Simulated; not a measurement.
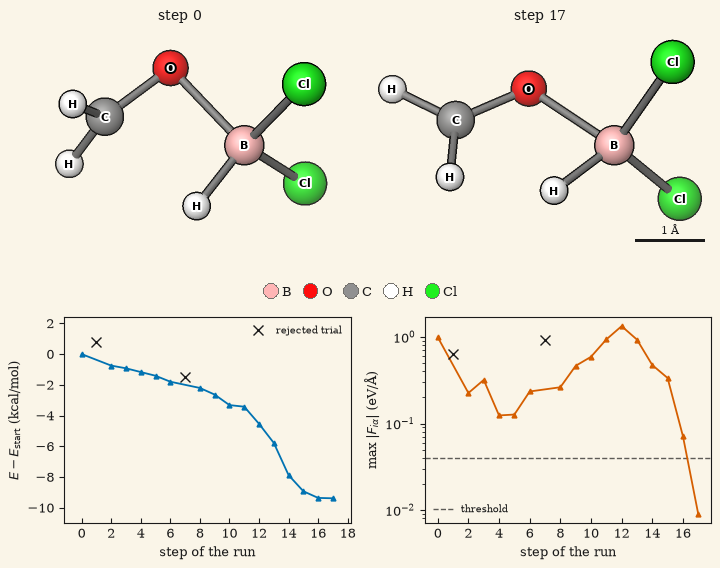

First and last geometry of a constrained relaxation of CH3BCl2O, with the history of the run. Style: ball-and-stick. Shown from a free direction.

The reaction that was planned forms B1–H4 and breaks B1–O2, C3–H4 (atoms numbered from 1 in input order).

Method: RKS PBE0-D4/def2-SVP.

Input file:
```yaml
crystal:
  periodic: [false, false, false]
  atoms:
    - {symbol: B, position_ang: [-0.618300, 0.502800, 0.425600]}
    - {symbol: O, position_ang: [-0.461000, -0.637600, -0.785800]}
    - {symbol: C, position_ang: [0.774100, -0.671900, -0.577400]}
    - {symbol: H, position_ang: [0.510200, 0.705400, 0.823300]}
    - {symbol: Cl, position_ang: [-1.266300, 1.920100, -0.436600]}
    - {symbol: Cl, position_ang: [-1.614100, -0.308300, 1.657200]}
    - {symbol: H, position_ang: [1.463800, -0.094300, -1.201600]}
    - {symbol: H, position_ang: [1.211600, -1.416300, 0.095200]}
basis:
  gaussian: {orbitals: def2-SVP}
hamiltonian: {xc: pbe0, dispersion: d4}
relax: {f_tol: 0.04, max_steps: 150, escape_saddle: false, constraints: [{distance: [0, 3]}, {distance: [0, 1]}, {distance: [2, 3]}]}
```

Run as
```bash
dft run in.yaml --threads 4 --pin off --events-out ev --progress --plain --max-ram 9574MiB
```

Did the run converge, and what did it change?

Answer. It converged. After 15 accepted moves (17 points after the start) the energy has fallen by 9.38 kcal/mol. The largest force component left free by the constraints goes from 0.99 to 0.009 eV/Å. The line search rejected the trial steps at points 1, 7 of the run, counted from 0. H7 moves most after the best rigid fit: 1.22 Å. Largest moves by element: H 1.22 Å, Cl 0.38 Å, O 0.30 Å, B 0.17 Å, C 0.17 Å. Among the contacts that change: O2–C3 1.253 → 1.215 Å, B1–Cl5 1.781 → 1.794 Å, C3–H7 1.095 → 1.105 Å, C3–H8 1.094 → 1.101 Å. Among the angles between lasting bonds that change: B1–O2–C3 89.5° → 109.1°, O2–B1–H4 105.3° → 85.9°, H4–B1–Cl5 111.4° → 117.5°. Among other motions, groups turn about O2–C3 by about 90°. The run took 26 s on 4 threads of Arm Neoverse V1, on a shared host.
